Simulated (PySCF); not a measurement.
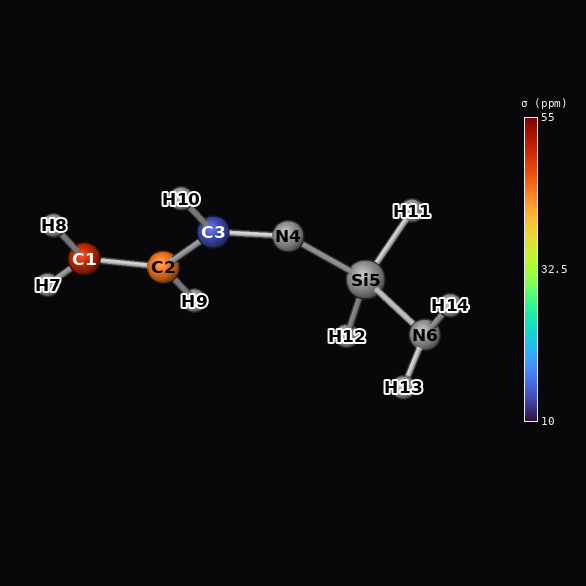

Atoms are coloured by their isotropic NMR shieldings (C only, the others grey). The geometry was computed by an optimisation with GFN2-xTB. No frequency run is at hand to confirm it as a minimum. Level of theory: GIAO PBE0/pcSseg-1 NMR shielding, non-relativistic, gas phase (PySCF 2.14.0).

List the isotropic NMR shieldings of the C atoms.

```tsv
atom	σ (ppm)
C1	50.1
C2	44.0
C3	13.7
```

The geometry is semi-empirical. Around Si such bond lengths and angles can be off by a tenth of an ångström or more and by several degrees, and values that hang on the shape move with them.

The PBE0/pcSseg-1 NMR shielding run behind this (14 atoms in its input) needed 38 s of wall time on one thread of Arm Neoverse N1, with a peak memory of 0.7 GiB. The host was shared with other jobs.
